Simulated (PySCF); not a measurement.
**C3H7F (1-fluoropropane) at 6 levels**

Aim: a comparison of 6 runs (B2PLYP/6-31G*, B3LYP/6-31G*, BLYP/6-31G*, TPSS/6-31G*, revPBE/6-31G*, wB97X/6-31G*) of C3H7F (1-fluoropropane). The job is set up through a Python script.

The calculation is run with PySCF 2.14.0.

3 further runs of the same task are left out: 1 that didn't finish, 2 set aside as unsound or not needed.

### 1 Starting point

The species is C3H7F (11 atoms), meant as a singlet with charge 0. As SMILES, `CCCF`. The shape is that of a PBE0-D4/def2-TZVP optimisation. This is one conformer, not always the lowest.

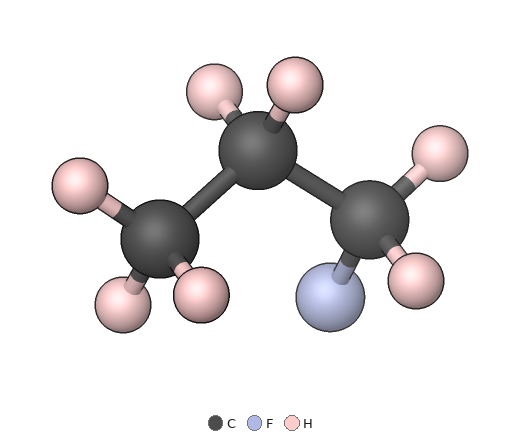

Viewed from a chosen angle; carbon dark grey, fluorine light blue, hydrogen pink.

### 2 A single-point energy at B2PLYP/6-31G(d) (spherical functions) (run 1)

Contents of job.py:

```python
# CCCF
from pyscf import gto, dft, mp

system = gto.M(
    atom='''
C     -0.547321     2.353503    -0.290886
C      0.891365    -0.084830    -0.761767
C      0.015930    -2.237398     0.884637
F     -2.490149    -2.814369     0.377152
H     -2.564604     2.093401    -0.632907
H      0.118372     3.863658    -1.528845
H     -0.314583     2.988942     1.661882
H      0.714921    -0.655376    -2.742427
H      2.913013     0.187555    -0.403967
H      0.138290    -1.745899     2.892245
H      1.124765    -3.949206     0.544903
''',
    verbose=3,
    max_memory=1860,
    basis='6-31g*',
    unit='bohr',
    charge=0,
)

mf = dft.RKS(system, xc='0.53*HF + 0.47*B88, 0.73*LYP')
mf.conv_tol = 1e-10
mf.grids.level = 5
mf.kernel()
if not mf.converged:
    mf = mf.newton().run(mf.mo_coeff, mf.mo_occ)

pt = mp.MP2(mf, frozen=4).run()
etot = mf.e_tot + 0.27 * pt.e_corr
print('PT2 part  %.8f' % (0.27 * pt.e_corr))
print(f'total energy: {etot:.8f} hartree')
```

On the command line:

```bash
$ OMP_NUM_THREADS=1 python job.py
```

What it wrote:

```text
converged SCF energy = -217.943454085157
E(RMP2) = -218.619014791747  E_corr = -0.675560706589996
E(SCS-RMP2) = -218.610265006344  E_corr = -0.666810921186711
PT2 part  -0.18240139
total energy: -218.12585548 hartree
```

Wall time 17 s (1 thread of Arm Neoverse V1, shared host); peak memory 0.36 GiB.

### 3 A single-point energy at B3LYP/6-31G(d) (spherical functions) (run 2)

Contents of calc.py:

```python
from pyscf import gto, dft

system = gto.M(
    atom='''
C   -0.289630   1.245420  -0.153930
C    0.471690  -0.044890  -0.403110
C    0.008430  -1.183980   0.468130
F   -1.317730  -1.489300   0.199580
H   -1.357130   1.107780  -0.334920
H    0.062640   2.044560  -0.809030
H   -0.166470   1.581680   0.879430
H    0.378320  -0.346810  -1.451230
H    1.541500   0.099250  -0.213770
H    0.073180  -0.923890   1.530510
H    0.595200  -2.089830   0.288350
''',
    max_memory=1860,
    basis='6-31g*',
    verbose=3,
)

mf = dft.RKS(system, xc='b3lyp')
mf.conv_tol = 1e-10
mf.grids.level = 5
mf.kernel()
if not mf.converged:
    mf = mf.newton().run(mf.mo_coeff, mf.mo_occ)

etot = mf.e_tot
print('E = %.10f Eh' % etot)
```

On the command line:

```bash
$ OMP_NUM_THREADS=1 python calc.py
```

What it wrote:

```text
converged SCF energy = -218.367379464813
E = -218.3673794648 Eh
```

Wall time 17 s (1 thread of Arm Neoverse V1, shared host); peak memory 0.36 GiB.

Runs 3 to 4 aren't shown in full; the table further down has their settings and results.

### 4 A single-point energy at revPBE/6-31G(d) (spherical functions) (run 5)

Contents of calc.py:

```python
from pyscf import gto, dft

mol = gto.Mole()
mol.atom = '''
C     -0.547321     2.353503    -0.290886
C      0.891365    -0.084830    -0.761767
C      0.015930    -2.237398     0.884637
F     -2.490149    -2.814369     0.377152
H     -2.564604     2.093401    -0.632907
H      0.118372     3.863658    -1.528845
H     -0.314583     2.988942     1.661882
H      0.714921    -0.655376    -2.742427
H      2.913013     0.187555    -0.403967
H      0.138290    -1.745899     2.892245
H      1.124765    -3.949206     0.544903
'''
mol.max_memory = 1860
mol.unit = 'bohr'
mol.basis = '6-31g*'
mol.verbose = 3
mol.build()

ks = dft.RKS(mol)
ks.xc = 'revpbe'
ks.conv_tol = 1e-10
ks.grids.level = 5
ks.kernel()
if not ks.converged:
    ks = ks.newton().run(ks.mo_coeff, ks.mo_occ)

etot = ks.e_tot
print('E(%s) = %.9f' % ('REVPBE', etot))
```

On the command line:

```bash
$ OMP_NUM_THREADS=1 python calc.py
```

What it wrote:

```text
converged SCF energy = -218.287765627881
E(REVPBE) = -218.287765628
```

Wall time 17 s (1 thread of Arm Neoverse V1, shared host); peak memory 0.36 GiB.

### 5 The energy at wB97X/6-31G(d) (spherical functions) (run 6)

Contents of input.py:

```python
# CCCF
from pyscf import gto, dft

molecule = gto.M(
    atom='''
C       -0.289630       1.245420      -0.153930
C        0.471690      -0.044890      -0.403110
C        0.008430      -1.183980       0.468130
F       -1.317730      -1.489300       0.199580
H       -1.357130       1.107780      -0.334920
H        0.062640       2.044560      -0.809030
H       -0.166470       1.581680       0.879430
H        0.378320      -0.346810      -1.451230
H        1.541500       0.099250      -0.213770
H        0.073180      -0.923890       1.530510
H        0.595200      -2.089830       0.288350
''',
    charge=0,
    spin=0,
    basis='6-31g*',
    verbose=3,
    max_memory=1860,
)

mf = dft.RKS(molecule, xc='wb97x')
mf.grids.level = 5
mf.conv_tol = 1e-10
mf.kernel()
if not mf.converged:
    mf = mf.newton().run(mf.mo_coeff, mf.mo_occ)

e_final = mf.e_tot
print('Final energy', e_final)
```

On the command line:

```bash
$ OMP_NUM_THREADS=1 python input.py
```

What it wrote:

```text
converged SCF energy = -218.312335131981
Final energy -218.31233513198146
```

Run time: 23 s. Hardware: 1 thread of Arm Neoverse V1, shared host; peak memory 0.36 GiB.

### 6 The series

```
run                                level  frozen core orbitals  energy (Eh)  dipole moment (D)  HOMO energy (eV)  LUMO energy (eV)  wall time
  1  B2PLYP/6-31G* (spherical functions)                     4  -218.125855               1.79            -10.55              4.14       17 s
  2   B3LYP/6-31G* (spherical functions)                     –  -218.367379               1.63             -8.64              2.60       17 s
  3    BLYP/6-31G* (spherical functions)                     –  -218.269565               1.50             -7.00              1.99       16 s
  4    TPSS/6-31G* (spherical functions)                     –  -218.391934               1.57             -7.27              2.27       33 s
  5  revPBE/6-31G* (spherical functions)                     –  -218.287766               1.50             -7.08              2.08       17 s
  6   wB97X/6-31G* (spherical functions)                     –  -218.312335               1.69            -11.43              5.17       23 s
```

### 7 Results

| quantity | value |
| --- | --- |
| run 6: total energy | -218.31234 Eh |
| run 6: dipole moment | 1.69 D |
| run 6: HOMO energy | -11.43 eV |
| run 6: LUMO energy | 5.17 eV |
| run 6: HOMO–LUMO gap | 16.60 eV |

In words: The dipole moment (its size) runs from 1.50 D (BLYP/6-31G*) to 1.79 D (B2PLYP/6-31G*). A double hybrid's value is that of its SCF part. The HOMO–LUMO gap runs from 8.99 eV (BLYP/6-31G*) to 16.60 eV (wB97X/6-31G*). Totals of different functionals can't be ranked against each other. All runs together took 2 min, the longest 33 s.
